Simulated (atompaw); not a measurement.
## Zr: pseudopotential generation

- system: zirconium (Zr, Z = 40), core [Kr], reference valence 4d2 5s2 5p0, valence charge 4.
- method: PAW (atompaw) potential, LDA (PW92), scalar-relativistic, made with atompaw 4.2.0.5

## Input
```
Zr 40
LDA-PW scalarrelativistic loggrid 1500 logderivrange -2 5 176
5 5 4 0 0 0
5 1 0
4 2 2
0 0 0
c
c
c
c
v
c
c
c
v
c
v
2
3.00 2.45 2.60 1.65
y
0.1
n
y
2
n
y
4.3
n
custom rrkj gramschmidtortho sinc
3 0 troulliermartins
3.00
3.00
3.00
3.00
2.35
3.00
```

The lines that ask for output files, and the closing END, are left off the end of the input.

Command:
```bash
atompaw < Zr.input > Zr.log
```

## Log
```
 Completed calculations for Zr (AE)

 Exchange-correlation type: LDA, Perdew-Wang correlation

 Radial integration grid is logarithmic
 r0 =   2.1400192E-04 h =   8.5600766E-03   n =      1500 rmax =   8.0000000E+01

 Scalar relativistic calculation

 AEatom converged in  36 iterations
   nz     =  40.00
   delta  =       4.708831830311E-16

 All Electron Orbital energies:
  n  l      occupancy      energy
  1  0      2.0000000E+00 -1.3082104E+03
  2  0      2.0000000E+00 -1.8130566E+02
  3  0      2.0000000E+00 -2.9666331E+01
  4  0      2.0000000E+00 -4.0070048E+00
  5  0      2.0000000E+00 -3.3728658E-01
  2  1      6.0000000E+00 -1.6181039E+02
  3  1      6.0000000E+00 -2.3316212E+01
  4  1      6.0000000E+00 -2.3890936E+00
  5  1      0.0000000E+00 -1.1369111E-01
  3  2      1.0000000E+01 -1.2857847E+01
  4  2      2.0000000E+00 -2.7450552E-01

 Total energy
   Total                    :    -7189.19531116113922

 ---
 Completed calculations for Zr (SC)

 Exchange-correlation type: LDA, Perdew-Wang correlation

 Radial integration grid is logarithmic
 r0 =   2.1400192E-04 h =   8.5600766E-03   n =      1500 rmax =   8.0000000E+01

 Scalar relativistic calculation

 SCatom converged in   3 iterations
   nz     =  40.00
   delta  =       9.332057827194E-18

 Valence Electron Orbital energies:
  n  l      occupancy      energy
   5  0      2.0000000E+00 -3.3728658E-01
   5  1      0.0000000E+00 -1.1369111E-01
   4  2      2.0000000E+00 -2.7450552E-01

 Total energy
   Total                    :    -7189.19531115934478
   Valence                  :     -222.60932784771853

 PAW parameters:
       lmax =            2
         rc =    3.0145451773161365
        irc =         1117
   rc_shape =    2.4546665699673396
    rc_vloc =    2.6062607790047849
    rc_core =    1.6556361887142532
   Vloc: Norm-conserving Troullier-Martins with l= 3;e=   0.0000E+00
   Projector type: RRKJ pseudization + Gram-Schmidt ortho.
   Sinc^2 compensation charge shape zeroed at   2.4547E+00

 Number of basis functions     6
 No.   n  nodes  l      Energy         Cp coeff         Occ
  1    5    4    0   -0.3372866E+00  0.1000000E+01  0.2000000E+01
  2  999    5    0    0.1000000E+00  0.3092541E-02  0.0000000E+00
  3    5    3    1   -0.1136911E+00  0.1000000E+01  0.0000000E+00
  4  999    4    1    0.2000000E+01  0.1439442E+00  0.0000000E+00
  5    4    1    2   -0.2745055E+00  0.1000000E+01  0.2000000E+01
  6  999    2    2    0.4300000E+01  0.2533031E+01  0.0000000E+00

 Eigenvalues of overlap operator (in the basis of projectors):
    1        6.21018788E-03
    2        1.84212405E-01
    3        2.35294083E-01
    4        3.06631842E+00
    5        2.17863021E+01
    6        2.89046241E+03

 Orbital leakage outside PAW augmentation regions
   orb  is_core?  %out_of_sphere
   1 0    T           0.00
   2 0    T           0.00
   3 0    T           0.00
   4 0    T           0.13
   5 0    F          67.10
   2 1    T          -0.00
   3 1    T           0.00
   4 1    T           0.73
   5 1    F          88.30
   3 2    T           0.00
   4 2    F          21.47

 Summary of PAW energies
   Total valence energy     :   -222.60887271320880
   Smooth energy            :     -4.42354875578697
   One center               :   -218.18532395742182
   Smooth kinetic           :      4.34242399968017
   Vloc energy              :     -1.14143061716880
   Smooth exch-corr         :    -11.88222572182865
   One-center xc            :   -207.93583322503389
```

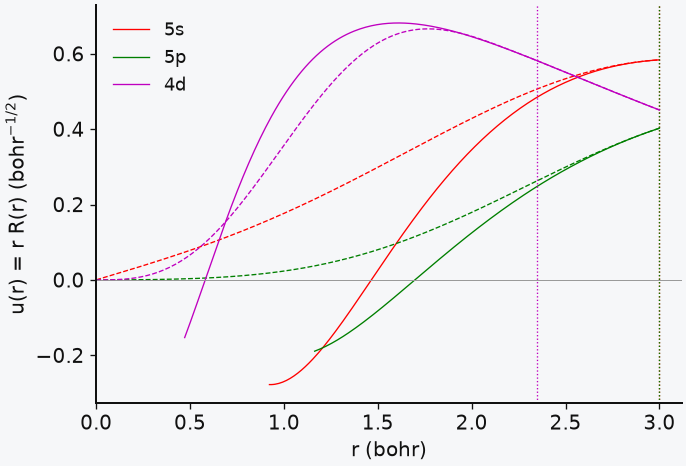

**Figure 1.** Partial waves u(r) = r R(r), all-electron (solid) and pseudo (dashed). Dotted lines mark the matching radii. The innermost oscillations of some all-electron curves aren't drawn. Pseudo-waves: 5s has no node; 5p has no node; 4d has no node.

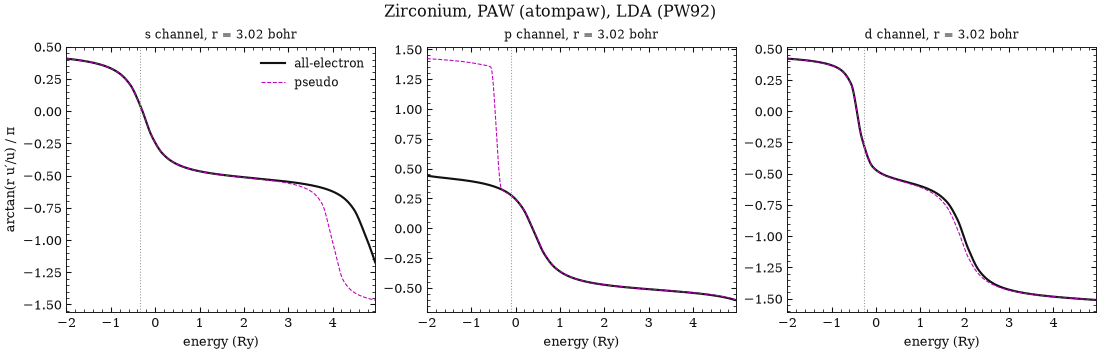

**Figure 2.** Unwrapped phase arctan(r u′/u) in units of π against energy, all-electron (solid) and pseudo (dashed); the pseudo phase is matched to the all-electron one at the reference energy. Here u = r R(r). A near-vertical step is a level narrower than the spacing of the points behind the curves. The dotted line marks the reference energy of the channel.

- Range over which the phases agree within 0.05 rad: s: up to about 3.1 Ry; p: from about -0.3 Ry upwards; d: up to about 1.2 Ry.
- Ghost states: Going away from the reference energies, the phases part by more than π/2 in: s at about 4.1 Ry (above its reference energy, pseudo phase lower); p at about -0.4 Ry (below its reference energy, pseudo phase higher, at the flagged ghost). Such a step is either a state that only one of the two atoms has or an ordinary level shifted in energy. The separate test gives: ghost states below the valence levels: s at -36.0 eV, p at -5.2 eV. The other bound ghosts lie below the range of the plot.

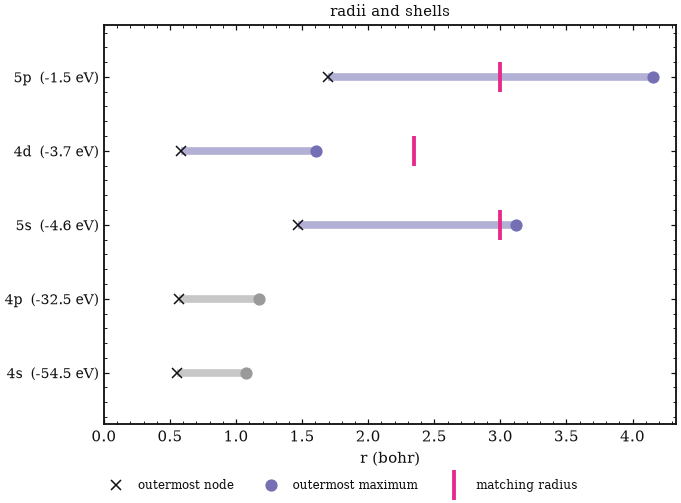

**Figure 3.** Outer shells of the all-electron reference atom: each bar runs from the outermost node (or the nucleus) to the outermost maximum of u(r); the tick is the radius chosen for the pseudo-wave. Shells without a tick have no pseudo-wave of their own. Levels, nodes and maxima are from ld1.x, scalar-relativistic.

- Radii against the shells: 5s: 3.00 bohr, between node and maximum; 4d: 2.35 bohr, outside the maximum; 5p: 3.00 bohr, between node and maximum.

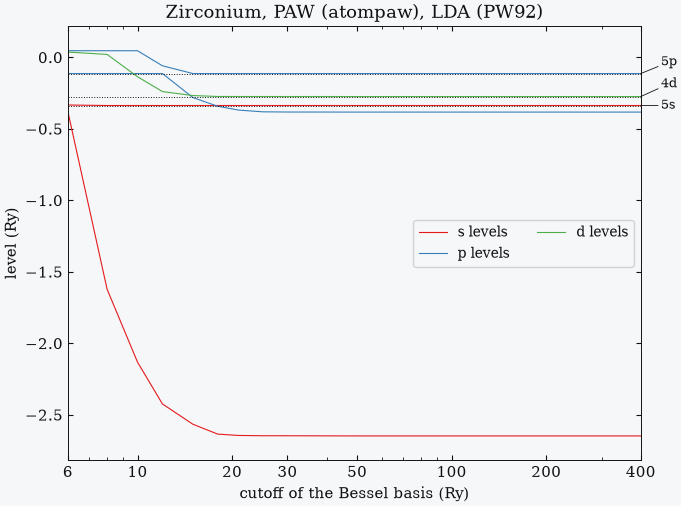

**Figure 4.** The pseudo-atom Hamiltonian at the reference potential is diagonalised in spherical Bessel functions (20 bohr box) up to the cutoff. Curves: the lowest levels of each channel that holds a bound state. Dotted lines: the all-electron valence levels.

- Ghost states: below the valence levels: s at -36.0 eV, p at -5.2 eV. A ghost is a state of the pseudo-atom that lies below a valence level of its channel, or is bound in a channel without one, and matches no all-electron valence level; bound levels above the valence ones can be real empty states. In Ry: s -2.65, p -0.38.
- Onset of the ghost: the lowest s curve lies clearly below the lowest valence level of its channel from about 8 Ry on and ends at -2.65 Ry.
- All-electron valence levels: 5s: -0.34 Ry; 5p: -0.11 Ry; 4d: -0.27 Ry.

## Summary

- outcome: generated, with a ghost state
- cutoffs needed: 18 Ry and 18 Ry (the cutoffs, on a coarse ladder, from which the occupation-weighted sum of valence levels, in a spherical-Bessel basis at the reference potential, stays within 10 and 1 mRy of its value at 400 Ry); ghost states and empty shells don't enter this sum
- ghost test: ghost states below the valence levels: s at -36.0 eV, p at -5.2 eV (spherical-Bessel basis up to 400 Ry, 20 bohr box)
- lowest eigenvalue of the overlap operator S in a Bessel basis (separate test): 0.38 (s channel)
- overlap eigenvalues printed by atompaw (projector basis): 0.00621, 0.184, 0.235, 3.07, 21.8, 2.89e+03
- share of each valence orbital outside the PAW sphere: 5s 67 %, 5p 88 %, 4d 21 %
- range over which the phases arctan(r u′/u) at the test radius agree within 0.05 rad (a looser test near the poles than one of phase shifts): s: up to about 3.1 Ry; p: from about -0.3 Ry upwards; d: up to about 1.2 Ry
- valence energy, all-electron and PAW: −222.6093 and −222.6089 Ry
- hardware: 1 CPU thread, shared host
- wall time: 6.4 s

## Notes

The potential has a bound ghost state, so it can't be used as it stands.
